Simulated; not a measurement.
**Pd: candidate structures**

Aim: relax 2 candidate structures of Pd by the same steps and rank them by energy.

Program: an electronic-structure code. Level of theory: DFT PBE, scalar-relativistic, plane waves, PAW. These are calculated values, not measurements.

## (1) The structure to begin with

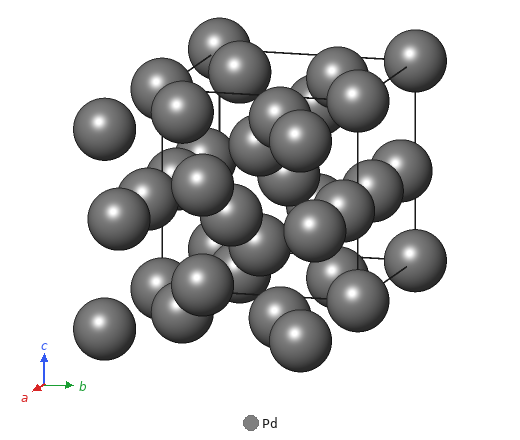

Start, viewed slightly off an axis; palladium grey. 2×1×1 cells are drawn. Atoms on the faces are drawn again on the opposite ones.

As a file:

```xyz
8
Lattice="4.9576 0.0000 0.0000 0.0000 4.9576 0.0000 0.0000 0.0000 4.9576" Properties=species:S:1:pos:R:3 pbc="T T T"
Pd    2.4788    2.4788    2.4788
Pd    0.0000    0.0000    0.0000
Pd    1.2394    0.0000    2.4788
Pd    2.4788    1.2394    0.0000
Pd    2.4788    3.7182    0.0000
Pd    3.7182    0.0000    2.4788
Pd    0.0000    2.4788    3.7182
Pd    0.0000    2.4788    1.2394
```

This is candidate A: beta-tungsten (A15) type (Pm-3n, No. 223).

## (2) Probe: one point at the start (candidate A)

The input, input.yaml:

```yaml
crystal:
  lattice:
    - [4.9575973867, 0.0, 0.0]
    - [0.0, 4.9575973867, 0.0]
    - [0.0, 0.0, 4.9575973867]
  atoms:
    - { symbol: Pd, position: [0.5, 0.5, 0.5] }
    - { symbol: Pd, position: [0.0, 0.0, 0.0] }
    - { symbol: Pd, position: [0.25, 0.0, 0.5] }
    - { symbol: Pd, position: [0.5, 0.25, 0.0] }
    - { symbol: Pd, position: [0.5, 0.75, 0.0] }
    - { symbol: Pd, position: [0.75, 0.0, 0.5] }
    - { symbol: Pd, position: [0.0, 0.5, 0.75] }
    - { symbol: Pd, position: [0.0, 0.5, 0.25] }
basis:
  ecutwfc: 420
kpoints:
  mp_grid: { grid: [4, 4, 4] }
hamiltonian:
  xc: pbe
scf:
  occupations: { method: gaussian, width: 0.1 }
  lower_state_search: "off"
output:
  forces: true
  stress: true
  eigenvalues: true
```

Log, shortened:

```text
[...]
SCF converged after 6 iterations
Free energy (F): -55781.730840 eV
[...]
E sigma→0 (E₀):  -55781.696120 eV
Entropy (-TS):   -0.069441 eV (-8.680 meV/atom)
Fermi energy:    18.966285 eV
[...]
--- Forces (eV/Å), atoms counted from 1 ---
  atom   1  Pd     0.00000000    -0.00000000    -0.00000000
  atom   2  Pd     0.00000000    -0.00000000     0.00000000
  atom   3  Pd     0.00000000     0.00000000     0.00000000
  atom   4  Pd    -0.00000000     0.00000000     0.00000000
  atom   5  Pd     0.00000000     0.00000000     0.00000000
  atom   6  Pd     0.00000000    -0.00000000     0.00000000
  atom   7  Pd    -0.00000000     0.00000000    -0.00000000
  atom   8  Pd    -0.00000000     0.00000000    -0.00000000
[...]
--- Stress (GPa, compression-positive) ---
        5.996246       0.000000       0.000000
        0.000000       5.996246       0.000000
        0.000000       0.000000       5.996246
  P = ⅓ Tr σ = 5.9962 GPa (59.962 kbar)
--- Band table (eV; the first three rows and the last of 10) ---
[...]
```

Run time: 5.1 s. Hardware: 1 thread of an x86-64 CPU, shared host; peak memory 0.45 GiB.

From the probe: pressure 6.0 GPa, largest force 0.00 eV/Å, gap on this mesh none (metal). Stress or forces are large, so a loose relaxation on a coarse mesh comes first.

(Continued in part 2 of 4.)
